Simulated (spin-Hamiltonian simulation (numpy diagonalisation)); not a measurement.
# Angular dependence of the EPR lines of Cu²⁺

Each point is a computed resonance of Cu²⁺ in a compressed octahedron at 94 GHz for one direction of the field in the zy plane; larger points absorb more strongly. Spin S = 1/2; g⊥ = 2.2495 and g∥ = 2.0142; A(⁶³Cu) = −28.0, −16.7 and 400 MHz along x, y and z.

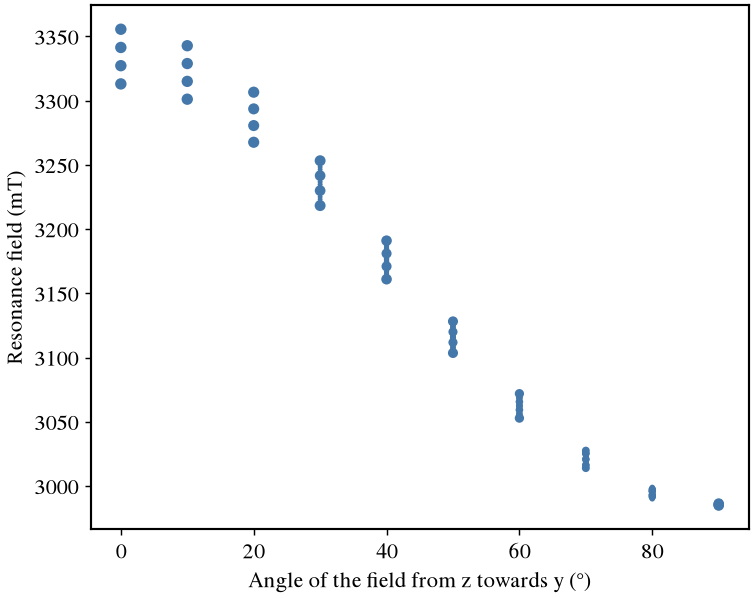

The ⁶³Cu nucleus, with spin 3/2, splits the resonance into four; weaker points in between are transitions in which the nuclear spin turns as well. With the field along z the lines run from 3313.1 to 3355.6 mT, so |A| = g μ_B ΔB/h = 400 MHz for a mean step of 14.19 mT. With the field along y the lines run from 2984.8 to 2986.3 mT, so |A| = g μ_B ΔB/h = 16.7 MHz for a mean step of 0.53 mT.
